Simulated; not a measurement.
## Single-point calculation, with input and output: C₃H₁₀OSi (charge +1)

C₃H₁₀OSi, charge +1, multiplicity 2, computed with BLYP/def2-SVP, UKS.

The geometry was optimised with B3LYP/def2-SVP.

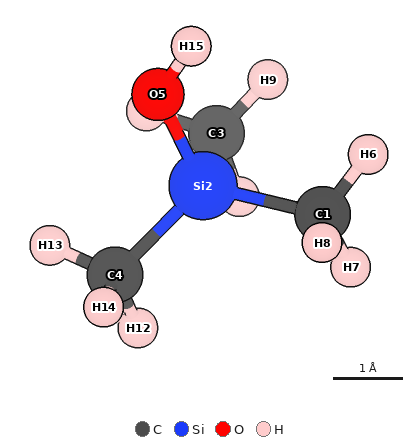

Fig. 1: The input geometry (ball-and-stick view, seen at a tilt; atoms are numbered from 1 in the order of the input). Sticks are drawn by distance; a stretched bond gets none, so the picture shows separate pieces. Bond lengths as drawn: C–H 1.10 to 1.11 Å, C–Si 1.85 Å, H–O 0.97 Å and O–Si 1.64 Å.

Input:
```yaml
crystal:
  periodic: [false, false, false]
  atoms:
    - {symbol: C, position_ang: [-1.819302, 0.262999, 0.115280]}
    - {symbol: Si, position_ang: [-0.037475, 0.179354, -0.387691]}
    - {symbol: C, position_ang: [1.015815, 0.307033, 1.540903]}
    - {symbol: C, position_ang: [0.715534, -1.366673, -1.072754]}
    - {symbol: O, position_ang: [0.615507, 1.500290, -1.096712]}
    - {symbol: H, position_ang: [-2.076596, 1.207210, 0.619570]}
    - {symbol: H, position_ang: [-2.089851, -0.580641, 0.769360]}
    - {symbol: H, position_ang: [-2.428552, 0.188120, -0.804869]}
    - {symbol: H, position_ang: [0.590430, 1.230162, 1.952032]}
    - {symbol: H, position_ang: [2.059263, 0.351822, 1.208937]}
    - {symbol: H, position_ang: [0.669208, -0.637769, 1.978925]}
    - {symbol: H, position_ang: [0.521478, -2.238994, -0.430954]}
    - {symbol: H, position_ang: [1.797150, -1.252207, -1.236974]}
    - {symbol: H, position_ang: [0.235371, -1.540874, -2.054239]}
    - {symbol: H, position_ang: [0.232009, 2.390170, -1.100825]}
basis:
  gaussian: {orbitals: def2-SVP}
total_charge: 1
magnetization: {spin_polarized: true, initial_magnetization: 1}
hamiltonian: {xc: {name: BLYP}}
```

Launch command:
```bash
dft run in.yaml --threads 8 --pin off --max-ram 17400MiB --events-out events.jsonl --progress --plain --runs-dir runs
```

Log:
```
Functional definition: BLYP
  name "BLYP"
  parameter beta = 0.0042
  parameter a = 0.04918
  parameter b = 0.132
  parameter c = 0.2533
  parameter d = 0.349
  exchange = b88_x(beta = beta)
  correlation = lyp_c(a = a, b = b, c = c, d = d)
1393 factors; their error is unknown
mean field evaluation 1: about -13154.2593 eV, gradient 8.1e1 eV
mean field evaluation 2: about -13096.4118 eV, gradient 1.3e2 eV
mean field evaluation 4: about -13182.5326 eV, gradient 6.4e0 eV
mean field evaluation 8: about -13182.7378 eV, gradient 3.4e-1 eV
mean field evaluation 16: about -13182.6712 eV, gradient 8.4e-4 eV
mean field -13182.67115857 eV, -484.4542295421 hartree, gradient 5.0e-5 eV, S^2 0.752314; 1 other end points of the search recorded, 0 dependent functions left out
reference -13182.67153746 eV, -484.4542434660 hartree; 25, 24 occupied and 99, 100 virtual orbitals, 1393 factors
Total energy: -13182.67153746 eV, -484.4542434660 hartree
```

Results in brief:

| quantity | value |
| --- | --- |
| outcome | converged |
| total energy | −484.454243 hartree |
| basis functions | 124 |
| ⟨S²⟩ | 0.752 |
| SCF solution under orbital rotations | stable |
| hardware | 8 threads of Arm Neoverse V1, 24 GiB of memory available, shared host |
| wall time | 1.3 s (CPU time 8.6 s) |
| peak memory | 0.21 GiB |
